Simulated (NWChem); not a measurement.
**Energy and gradient calculation of ZnHOF**

System: ZnHOF.
Method: M06-2X/def2-SVP, RKS (NWChem 7.3.0).

The geometry comes from this level: PBE0-D4/def2-TZVP.

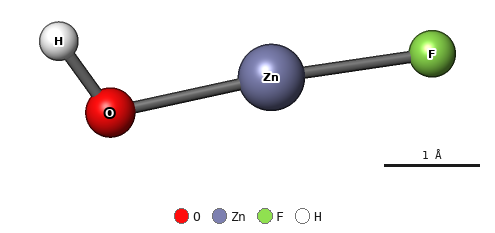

Figure 1. The input geometry (ball-and-stick view, seen at a tilt). Sticks mark near contacts. Bond lengths as drawn: F–Zn 1.74 Å, H–O 0.96 Å and O–Zn 1.76 Å.

Input file:
```
start nw
memory total 2200 mb
geometry noautosym nocenter noautoz
 O       -1.142400       0.290900      -0.276000
 Zn       0.408800      -0.296000       0.310600
 F        1.882200      -0.937700       0.974300
 H       -1.093100       0.882500      -1.029300
end
basis "ao basis" spherical bse
 * library def2-SVP
end
dft
 xc m06-2x
 grid fine
 convergence energy 1e-08
 maxiter 100
 mulliken
 noprint "final vectors analysis"
end
task dft gradient
```

Hardware: 1 thread of Intel Xeon (Granite Rapids), 16 GiB of memory available, shared host.

Launched with:
```bash
nwchem nw.nw > nw.out
```

Log:
```
Northwest Computational Chemistry Package (NWChem) 7.3.0
             --------------------------------------------------------

           Job information
           ---------------

    nwchem branch   = 7.3.0
    use scalapack   = T
    input           = nw.nw
    prefix          = nw.
    data base       = ./nw.db
    status          = startup
    nproc           =        1

           Memory information
           ------------------

    heap     =     72089594 doubles =      550.0 Mbytes
    stack    =     72089599 doubles =      550.0 Mbytes
    global   =    144179200 doubles =     1100.0 Mbytes (distinct from heap & stack)
    total    =    288358393 doubles =     2200.0 Mbytes
    verify   = yes
    hardfail = no

           Directory information
           ---------------------

  0 permanent = .
  0 scratch   = .

                                NWChem Input Module
                                -------------------

 Scaling coordinates for geometry "geometry" by  1.889725989
 (inverse scale =  0.529177249)

                             Geometry "geometry" -> ""
                             -------------------------

 Output coordinates in angstroms (scale by  1.889725989 to convert to a.u.)

  No.       Tag          Charge          X              Y              Z
 ---- ---------------- ---------- -------------- -------------- --------------
    1 O                    8.0000    -1.14240000     0.29090000    -0.27600000
    2 Zn                  30.0000     0.40880000    -0.29600000     0.31060000
    3 F                    9.0000     1.88220000    -0.93770000     0.97430000
    4 H                    1.0000    -1.09310000     0.88250000    -1.02930000

      Atomic Mass
      -----------

      O                 15.994910
      Zn                63.929100
      F                 18.998400
      H                  1.007825

 Effective nuclear repulsion energy (a.u.)     177.6705137808

            Nuclear Dipole moment (a.u.)
            ----------------------------
        X                 Y               Z
 ---------------- ---------------- ----------------
    35.8509365923   -26.6632778085    28.0612970948

            XYZ format geometry
            -------------------
     4
 geometry
 O                    -1.14240000     0.29090000    -0.27600000
 Zn                    0.40880000    -0.29600000     0.31060000
 F                     1.88220000    -0.93770000     0.97430000
 H                    -1.09310000     0.88250000    -1.02930000

 ==============================================================================
                                internuclear distances
 ------------------------------------------------------------------------------
       center one      |      center two      | atomic units |  angstroms
 ------------------------------------------------------------------------------
    2 Zn               |   1 O                |     3.32440  |     1.75920
    3 F                |   2 Zn               |     3.28572  |     1.73873
    4 H                |   1 O                |     1.81245  |     0.95910
 ------------------------------------------------------------------------------
                         number of included internuclear distances:          3
 ==============================================================================

 ==============================================================================
                                 internuclear angles
 ------------------------------------------------------------------------------
        center 1       |       center 2       |       center 3       |  degrees
 ------------------------------------------------------------------------------
    2 Zn               |   1 O                |   4 H                |   114.98
    1 O                |   2 Zn               |   3 F                |   176.04
 ------------------------------------------------------------------------------
                            number of included internuclear angles:          2
 ==============================================================================

 Summary of "ao basis" -> "" (spherical)
 ------------------------------------------------------------------------------
       Tag                 Description            Shells   Functions and Types
 ---------------- ------------------------------  ------  ---------------------
 *                          def2-SVP                  on all atoms

                                 NWChem DFT Module
                                 -----------------

                      Basis "ao basis" -> "ao basis" (spherical)
                      -----
  [basis functions not shown]

 Summary of "ao basis" -> "ao basis" (spherical)
 ------------------------------------------------------------------------------
       Tag                 Description            Shells   Functions and Types
 ---------------- ------------------------------  ------  ---------------------
 O                          def2-SVP                 6       14   3s2p1d
 Zn                         def2-SVP                11       31   5s3p2d1f
 F                          def2-SVP                 6       14   3s2p1d
 H                          def2-SVP                 3        5   2s1p

 Summary of "ao basis" -> "ao basis" (spherical)
 ------------------------------------------------------------------------------
       Tag                 Description            Shells   Functions and Types
 ---------------- ------------------------------  ------  ---------------------
 O                          def2-SVP                 6       14   3s2p1d
 Zn                         def2-SVP                11       31   5s3p2d1f
 F                          def2-SVP                 6       14   3s2p1d
 H                          def2-SVP                 3        5   2s1p

  Caching 1-el integrals
  itol2e modified to match energy
  convergence criterion.
  tol_rho modified to match energy
  convergence criterion.

            General Information
            -------------------
          SCF calculation type: DFT
          Wavefunction type:  closed shell.
          No. of atoms     :     4
          No. of electrons :    48
           Alpha electrons :    24
            Beta electrons :    24
          Charge           :     0
          Spin multiplicity:     1
          Use of symmetry is: off; symmetry adaption is: off
          Maximum number of iterations: 100
          AO basis - number of functions:    64
                     number of shells:    26
          Convergence on energy requested:  1.00D-08
          Convergence on density requested:  1.00D-05
          Convergence on gradient requested:  5.00D-04

              XC Information
              --------------
                       M06-2X Method XC Functional
                     Hartree-Fock (Exact) Exchange  0.540
                        M06-2X Exchange Functional  1.000
                      M06-2X Correlation Potential  1.000

             Grid Information
             ----------------
          Grid used for XC integration:  fine
          Radial quadrature: Mura-Knowles
          Angular quadrature: Lebedev.
          Tag              B.-S. Rad. Rad. Pts. Rad. Cut. Ang. Pts.
          ---              ---------- --------- --------- ---------
          O                   0.60       70           8.0       590
          Zn                  1.35      140           9.0       974
          F                   0.50       70          11.0       590
          H                   0.35       60          10.0       590
          Grid pruning is: on
          Number of quadrature shells:   340
          Spatial weights used:  Erf1

          Convergence Information
          -----------------------
          Convergence aids based upon iterative change in
          total energy or number of iterations.
          Levelshifting, if invoked, occurs when the
          HOMO/LUMO gap drops below (HL_TOL):  1.00D-02
          DIIS, if invoked, will attempt to extrapolate
          using up to (NFOCK): 10 stored Fock matrices.

                    Damping( 0%)  Levelshifting(0.5)       DIIS
                  --------------- ------------------- ---------------
          dE  on:    start            ASAP                start
          dE off:    2 iters        100 iters           100 iters

      Screening Tolerance Information
      -------------------------------
          Density screening/tol_rho:  1.00D-11
          AO Gaussian exp screening on grid/accAOfunc:  18
          CD Gaussian exp screening on grid/accCDfunc:  20
          XC Gaussian exp screening on grid/accXCfunc:  20
          Schwarz screening/accCoul:  1.00D-09

      Superposition of Atomic Density Guess
      -------------------------------------

 Sum of atomic energies:       -1952.04442417

      Non-variational initial energy
      ------------------------------

 Total energy =   -1952.210950
 1-e energy   =   -3080.957742
 2-e energy   =     951.076278
 HOMO         =      -0.466081
 LUMO         =      -0.094468

   Time after variat. SCF:      0.3

     ---------------------------------------------
      Total Density - Mulliken Population Analysis
     ---------------------------------------------

    Atom       Charge   Shell Charges
 -----------   ------   -------------------------------------------------------
    1 O    8     8.98   1.99  1.10  0.68  3.12  2.08  0.00
    2 Zn  30    28.57   2.00  2.00  2.00  0.41  0.04  6.00  6.00  0.16  8.05  1.92  0.00
    3 F    9     9.78   1.99  1.15  0.81  3.58  2.25  0.00
    4 H    1     0.67   0.53  0.07  0.06
   Time prior to 1st pass:      0.3

 Grid_pts file          = ./nw.gridpts.0
 Record size in doubles =  12289        No. of grid_pts per rec  =   3070
 Max. records in memory =    120        Max. recs in file   = *********

           Memory utilization after 1st SCF pass:
           Heap Space remaining (MW):       37.06            37055074
          Stack Space remaining (MW):       72.09            72089116

   convergence    iter        energy       DeltaE   RMS-Dens  Diis-err    time
 ---------------- ----- ----------------- --------- --------- ---------  ------
 d= 0,ls=0.0,diis     1  -1954.5064053310 -2.13D+03  2.21D-02  9.78D-01     1.0
 d= 0,ls=0.0,diis     2  -1954.4775700956  2.88D-02  1.02D-02  1.57D+00     1.6
 d= 0,ls=0.0,diis     3  -1954.6161422799 -1.39D-01  1.06D-03  5.75D-03     2.2
 d= 0,ls=0.0,diis     4  -1954.6166436549 -5.01D-04  4.41D-04  1.68D-03     2.9
 d= 0,ls=0.0,diis     5  -1954.6167892190 -1.46D-04  1.67D-04  3.23D-04     3.5
  Resetting Diis
 d= 0,ls=0.0,diis     6  -1954.6168167009 -2.75D-05  4.56D-05  6.68D-06     4.3
 d= 0,ls=0.0,diis     7  -1954.6168174314 -7.30D-07  2.81D-05  3.43D-06     5.0
 d= 0,ls=0.0,diis     8  -1954.6168172679  1.63D-07  1.59D-05  5.66D-06     5.7
 d= 0,ls=0.0,diis     9  -1954.6168177265 -4.59D-07  1.40D-06  7.98D-09     6.3
 d= 0,ls=0.0,diis    10  -1954.6168177276 -1.05D-09  8.20D-07  4.11D-09     7.0

         Total DFT energy =    -1954.616817727563
      One electron energy =    -3081.205189780165
           Coulomb energy =     1039.582786905090
    Exchange-Corr. energy =      -90.664928633329
 Nuclear repulsion energy =      177.670513780841

 Numeric. integr. density =       47.999999515249

     Total iterative time =      6.7s

     ---------------------------------------------
      Total Density - Mulliken Population Analysis
     ---------------------------------------------

    Atom       Charge   Shell Charges
 -----------   ------   -------------------------------------------------------
    1 O    8     8.61   1.99  1.05  0.74  2.83  2.00  0.01
    2 Zn  30    29.03   2.00  2.00  1.99  0.66 -0.04  6.00  6.00  0.47  8.03  1.90  0.00
    3 F    9     9.55   1.99  1.10  0.87  3.32  2.28  0.00
    4 H    1     0.81   0.67  0.07  0.07

     -------------------------------------------
      Total Density - Lowdin Population Analysis
     -------------------------------------------

    Atom       Charge   Shell Charges
 -----------   ------   -------------------------------------------------------
    1 O    8     8.44   1.97  0.89  0.66  2.70  2.20  0.01
    2 Zn  30    29.15   2.00  2.00  1.94  0.52  0.12  5.99  5.91  0.68  7.82  2.16  0.00
    3 F    9     9.47   1.98  1.03  0.85  3.22  2.40  0.00
    4 H    1     0.94   0.56  0.18  0.19

 center of mass
 --------------
 x =   0.80404911 y =  -0.58992081 z =   0.62242942

 moments of inertia (a.u.)
 ------------------
         108.392341362680         122.420553615103        -125.450065288105
         122.420553615103         348.619254784021          54.134081528874
        -125.450065288105          54.134081528874         345.260523814177

     Multipole analysis of the density
     ---------------------------------

     L   x y z        total         alpha         beta         nuclear
     -   - - -        -----         -----         ----         -------
     0   0 0 0     -0.000000    -24.000000    -24.000000     48.000000

     1   1 0 0     -0.145831    -17.998384    -17.998384     35.850937
     1   0 1 0      0.502155     13.582716     13.582716    -26.663278
     1   0 0 1     -0.620521    -14.340909    -14.340909     28.061297

     2   2 0 0    -24.734378    -99.024607    -99.024607    173.314837
     2   1 1 0      2.714572     42.670658     42.670658    -82.626745
     2   1 0 1     -2.576012    -44.071486    -44.071486     85.566960
     2   0 2 0    -16.671083    -29.758000    -29.758000     42.844917
     2   0 1 1      0.228611     22.489170     22.489170    -44.749730
     2   0 0 2    -16.261369    -31.532550    -31.532550     46.803732

            General Information
            -------------------
          SCF calculation type: DFT
          Wavefunction type:  closed shell.
          No. of atoms     :     4
          No. of electrons :    48
           Alpha electrons :    24
            Beta electrons :    24
          Charge           :     0
          Spin multiplicity:     1
          Use of symmetry is: off; symmetry adaption is: off
          Maximum number of iterations: 100
          AO basis - number of functions:    64
                     number of shells:    26
          Convergence on energy requested:  1.00D-08
          Convergence on density requested:  1.00D-05
          Convergence on gradient requested:  5.00D-04

              XC Information
              --------------
                       M06-2X Method XC Functional
                     Hartree-Fock (Exact) Exchange  0.540
                        M06-2X Exchange Functional  1.000
                      M06-2X Correlation Potential  1.000

             Grid Information
             ----------------
          Grid used for XC integration:  fine
          Radial quadrature: Mura-Knowles
          Angular quadrature: Lebedev.
          Tag              B.-S. Rad. Rad. Pts. Rad. Cut. Ang. Pts.
          ---              ---------- --------- --------- ---------
          O                   0.60       70           8.0       590
          Zn                  1.35      140           9.0       974
          F                   0.50       70          11.0       590
          H                   0.35       60          10.0       590
          Grid pruning is: on
          Number of quadrature shells:   340
          Spatial weights used:  Erf1

          Convergence Information
          -----------------------
          Convergence aids based upon iterative change in
          total energy or number of iterations.
          Levelshifting, if invoked, occurs when the
          HOMO/LUMO gap drops below (HL_TOL):  1.00D-02
          DIIS, if invoked, will attempt to extrapolate
          using up to (NFOCK): 10 stored Fock matrices.

                    Damping( 0%)  Levelshifting(0.5)       DIIS
                  --------------- ------------------- ---------------
          dE  on:    start            ASAP                start
          dE off:    2 iters        100 iters           100 iters

      Screening Tolerance Information
      -------------------------------
          Density screening/tol_rho:  1.00D-11
          AO Gaussian exp screening on grid/accAOfunc:  18
          CD Gaussian exp screening on grid/accCDfunc:  20
          XC Gaussian exp screening on grid/accXCfunc:  20
          Schwarz screening/accCoul:  1.00D-09

                            NWChem DFT Gradient Module
                            --------------------------

  charge          =   0.00
  wavefunction    = closed shell

                         DFT ENERGY GRADIENTS

    atom               coordinates                        gradient
                 x          y          z           x          y          z
   1 O      -2.158823   0.549721  -0.521564    0.005257  -0.001073   0.000828
   2 Zn      0.772520  -0.559359   0.586949   -0.004691   0.002525  -0.002723
   3 F       3.556842  -1.771996   1.841160   -0.002175   0.000853  -0.000861
   4 H      -2.065659   1.667683  -1.945095    0.001609  -0.002306   0.002755

                 ----------------------------------------
                 |  Time  |  1-e(secs)   |  2-e(secs)   |
                 ----------------------------------------
                 |  CPU   |       0.00   |       1.88   |
                 ----------------------------------------
                 |  WALL  |       0.00   |       1.88   |
                 ----------------------------------------

 Task  times  cpu:        9.5s     wall:        9.5s
 Total times  cpu:        9.5s     wall:        9.5s
```

Results in brief:

| quantity | value |
| --- | --- |
| outcome | converged |
| total energy | −1954.616818 hartree |
| basis functions | 64 |
| largest force | 0.308 eV/Å |
| dipole moment | 2.06 D |
| wall time | 10 s |
| peak memory | 0.12 GiB |
